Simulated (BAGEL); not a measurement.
# [Si2NH6]− (SMILES [SiH3][N-][SiH3]): HF/6-311+G(d,p) (density fitting with qzvpp-jkfit)

What is the vertical ionisation energy of [Si2NH6]− at HF/6-311+G** (density fitting with qzvpp-jkfit)? 

The calculation is run with BAGEL 1.2.2.

3 further runs of the same task are left out: 1 that didn't finish, 2 set aside as unsound or not needed.

### Step 1. The molecule

[Si2NH6]−: 9 atoms, total charge -1, spin state singlet. SMILES: `[SiH3][N-][SiH3]`. The coordinates come from a GFN2-xTB relaxation.

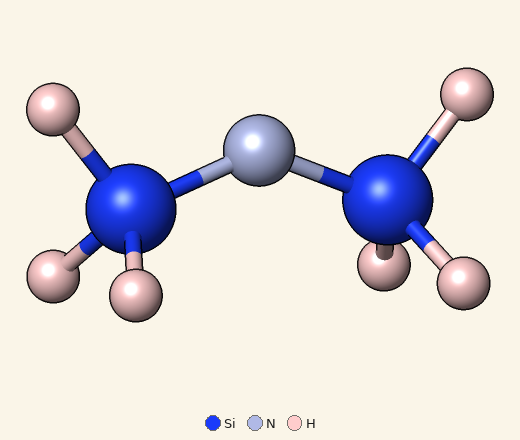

The structure, seen from a chosen angle (silicon blue, nitrogen light blue, hydrogen pink).

### Step 2. A single-point energy at HF/6-311+G(d,p) (density fitting with qzvpp-jkfit)

input.json

```json
{ "bagel" : [

{
  "title" : "molecule",
  "basis" : "6-311+gss.json",
  "df_basis" : "qzvpp-jkfit",
  "angstrom" : "true",
  "geometry" : [
    { "atom" : "Si", "xyz" : [      -0.698360,       1.051130,      -0.905720 ] },
    { "atom" : "N", "xyz" : [       0.561900,       0.137260,      -0.312440 ] },
    { "atom" : "Si", "xyz" : [       0.788820,      -1.029780,       0.854400 ] },
    { "atom" : "H", "xyz" : [      -1.847020,       0.341040,      -1.563290 ] },
    { "atom" : "H", "xyz" : [      -0.166370,       1.952870,      -1.968090 ] },
    { "atom" : "H", "xyz" : [      -1.418720,       1.972850,       0.037610 ] },
    { "atom" : "H", "xyz" : [       2.232040,      -1.405700,       0.869370 ] },
    { "atom" : "H", "xyz" : [       0.066700,      -2.338580,       0.704540 ] },
    { "atom" : "H", "xyz" : [       0.481000,      -0.681090,       2.283590 ] }
  ]
},

{
  "title" : "hf",
  "charge" : -1
},

{
  "title" : "print",
  "file" : "orbitals.molden",
  "orbitals" : "true"
}

]}
```

The basis set 6-311+G** is read from a file made from the Basis Set Exchange's data (not shown).

On the command line:

```console
BAGEL_NUM_THREADS=1 BAGEL input.json > input.out
```

Standard output:

```text
* using 1 threads per process

  ===============================================================
  ===============================================================

  *** Geometry ***

  { "atom" : "Si", "xyz" : [     -1.319709,      1.986348,     -1.711563 ] },
  { "atom" : "N", "xyz" : [      1.061837,      0.259384,     -0.590426 ] },
  { "atom" : "Si", "xyz" : [      1.490654,     -1.946002,      1.614582 ] },
  { "atom" : "H", "xyz" : [     -3.490362,      0.644472,     -2.954190 ] },
  { "atom" : "H", "xyz" : [     -0.314394,      3.690389,     -3.719151 ] },
  { "atom" : "H", "xyz" : [     -2.680992,      3.728146,      0.071073 ] },
  { "atom" : "H", "xyz" : [      4.217944,     -2.656388,      1.642871 ] },
  { "atom" : "H", "xyz" : [      0.126045,     -4.419276,      1.331388 ] },
  { "atom" : "H", "xyz" : [      0.908958,     -1.287074,      4.315360 ] },

  Number of auxiliary basis functions:      441

  Since a DF basis is specified, we compute 2- and 3-index integrals:
    o Being stored without compression. Storage requirement is 0.049 GB

  Number of basis functions:      118
  Number of electrons      :       41

    * METHOD: MOLECULE                             0.21

  *** RHF ***

  === Nuclear Repulsion ===
   147.2928637377

      * DIIS with orbital gradients will be used.

  === RHF iteration (6-311+gss.json) ===
      0       -635.33166909          0.03004112           0.09
      1       -635.09761776          0.03477806           0.09
      2       -635.85445703          0.00339951           0.09
      3       -635.86546658          0.00039827           0.09
      4       -635.86585210          0.00009571           0.09
      5       -635.86587955          0.00002063           0.09
      6       -635.86588074          0.00000745           0.09
      7       -635.86588085          0.00000251           0.09
      8       -635.86588086          0.00000089           0.09
      9       -635.86588087          0.00000032           0.09
     10       -635.86588087          0.00000012           0.08
     11       -635.86588087          0.00000004           0.09
     12       -635.86588087          0.00000001           0.09
    * SCF iteration converged.

    * Permanent dipole moment:
           (    0.450443,     0.111187,    -0.248120) a.u.

    * METHOD: HF                                   1.39

    * METHOD: PRINT                                0.02

  ===============================================================
```

Run time: 1.8 s. Hardware: 1 thread of Arm Neoverse V2, shared host; peak memory 0.15 GiB.

### Step 3. Doublet neutral Si2NH6, same level

hf.json

```json
{ "bagel" : [

{
  "title" : "molecule",
  "basis" : "6-311+gss.json",
  "df_basis" : "qzvpp-jkfit",
  "angstrom" : "true",
  "geometry" : [
    { "atom" : "Si", "xyz" : [   -0.698360,    1.051130,   -0.905720 ] },
    { "atom" : "N", "xyz" : [    0.561900,    0.137260,   -0.312440 ] },
    { "atom" : "Si", "xyz" : [    0.788820,   -1.029780,    0.854400 ] },
    { "atom" : "H", "xyz" : [   -1.847020,    0.341040,   -1.563290 ] },
    { "atom" : "H", "xyz" : [   -0.166370,    1.952870,   -1.968090 ] },
    { "atom" : "H", "xyz" : [   -1.418720,    1.972850,    0.037610 ] },
    { "atom" : "H", "xyz" : [    2.232040,   -1.405700,    0.869370 ] },
    { "atom" : "H", "xyz" : [    0.066700,   -2.338580,    0.704540 ] },
    { "atom" : "H", "xyz" : [    0.481000,   -0.681090,    2.283590 ] }
  ]
},
{
  "title" : "uhf",
  "nopen" : 1
},
{
  "title" : "print",
  "file" : "orbitals.molden",
  "orbitals" : "true"
}

]}
```

The basis set 6-311+G** is read from a file made from the Basis Set Exchange's data (not shown).

On the command line:

```console
BAGEL_NUM_THREADS=1 BAGEL hf.json > hf.out
```

Standard output:

```text
* using 1 threads per process

  ===============================================================
  ===============================================================

  *** Geometry ***

  { "atom" : "Si", "xyz" : [     -1.319709,      1.986348,     -1.711563 ] },
  { "atom" : "N", "xyz" : [      1.061837,      0.259384,     -0.590426 ] },
  { "atom" : "Si", "xyz" : [      1.490654,     -1.946002,      1.614582 ] },
  { "atom" : "H", "xyz" : [     -3.490362,      0.644472,     -2.954190 ] },
  { "atom" : "H", "xyz" : [     -0.314394,      3.690389,     -3.719151 ] },
  { "atom" : "H", "xyz" : [     -2.680992,      3.728146,      0.071073 ] },
  { "atom" : "H", "xyz" : [      4.217944,     -2.656388,      1.642871 ] },
  { "atom" : "H", "xyz" : [      0.126045,     -4.419276,      1.331388 ] },
  { "atom" : "H", "xyz" : [      0.908958,     -1.287074,      4.315360 ] },

  Number of auxiliary basis functions:      441

  Since a DF basis is specified, we compute 2- and 3-index integrals:
    o Being stored without compression. Storage requirement is 0.049 GB

  Number of basis functions:      118
  Number of electrons      :       41

    * METHOD: MOLECULE                             0.21

  *** Open-shell HF ***

  === Nuclear Repulsion ===
   147.2928637377

      * DIIS with orbital gradients will be used.

  === UHF iteration (6-311+gss.json) ===
      0       -635.25124678          0.05731692           0.18
      1       -635.34896771          0.05492690           0.18
      2       -635.45322151          0.05058672           0.18
      3       -635.78186915          0.00435765           0.17
      4       -635.79590829          0.00187728           0.18
      5       -635.79914422          0.00050246           0.18
      6       -635.79943188          0.00010531           0.18
      7       -635.79950502          0.00003260           0.18
      8       -635.79952779          0.00001823           0.18
      9       -635.79953891          0.00000799           0.18
     10       -635.79954335          0.00000372           0.18
     11       -635.79954393          0.00000144           0.19
     12       -635.79954394          0.00000089           0.19
     13       -635.79954395          0.00000083           0.18
     14       -635.79954395          0.00000080           0.18
     15       -635.79954395          0.00000075           0.19
     16       -635.79954396          0.00000060           0.18
     17       -635.79954397          0.00000043           0.18
     18       -635.79954397          0.00000038           0.18
     19       -635.79954397          0.00000012           0.18
     20       -635.79954397          0.00000004           0.18
     21       -635.79954397          0.00000001           0.18
     22       -635.79954397          0.00000000           0.18
    * SCF iteration converged.

    * S^2 (UHF) is 0.7595

    * Permanent dipole moment:
           (    0.313246,     0.083323,    -0.165529) a.u.

    * METHOD: UHF                                  4.36

    * METHOD: PRINT                                0.02

  ===============================================================
```

Wall time 4.8 s (1 thread of Arm Neoverse V2, shared host); peak memory 0.15 GiB.

### Step 4. Results

At HF/6-311+G** (density fitting with qzvpp-jkfit):

| quantity | value |
| --- | --- |
| singlet [Si2NH6]−: total energy | -635.86588 Eh |
| singlet [Si2NH6]−: HOMO energy | -4.20 eV |
| singlet [Si2NH6]−: LUMO energy | 4.86 eV |
| singlet [Si2NH6]−: HOMO–LUMO gap (to an unbound level, set by the basis) | 9.06 eV |
| doublet neutral Si2NH6: total energy | -635.79954 Eh |
| doublet neutral Si2NH6: dipole moment | 0.93 D |
| doublet neutral Si2NH6: ⟨S²⟩ | 0.759 |
| vertical detachment energy (to the doublet neutral) | 1.805 eV |

In words: The vertical ionisation energy comes to 1.81 eV (174 kJ/mol). The negative HOMO energy of the first species, 4.20 eV, lies 2.39 eV above that difference.
